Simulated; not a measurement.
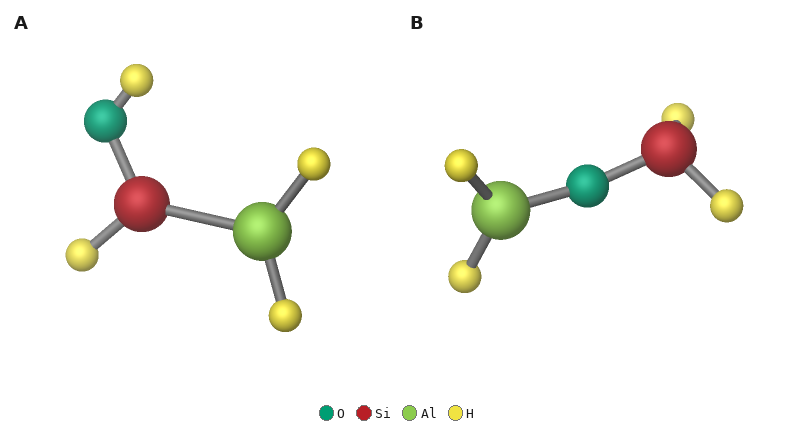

2 stationary structures of one formula. State: neutral, doublet. Geometries: PBE0-D4/def2-TZVP. Electronic energies: UHF-CCSD(T) (frozen core)/def2-TZVPP, without zero-point energy. No frequency run is at hand to confirm each as a minimum. Each is one conformer, not always the lowest.

> Which is lowest in energy, and by how much?

B is lowest (Cs); A lies 121.0 kJ/mol above it (Cs).

Run times: of two timed runs behind this (CCSD(T)/def2-TZVPP), the shorter took 60 s of wall time and the longer 70 s, on 2 threads of Arm Neoverse V1 or Arm Neoverse V2. Shared hosts; development build.
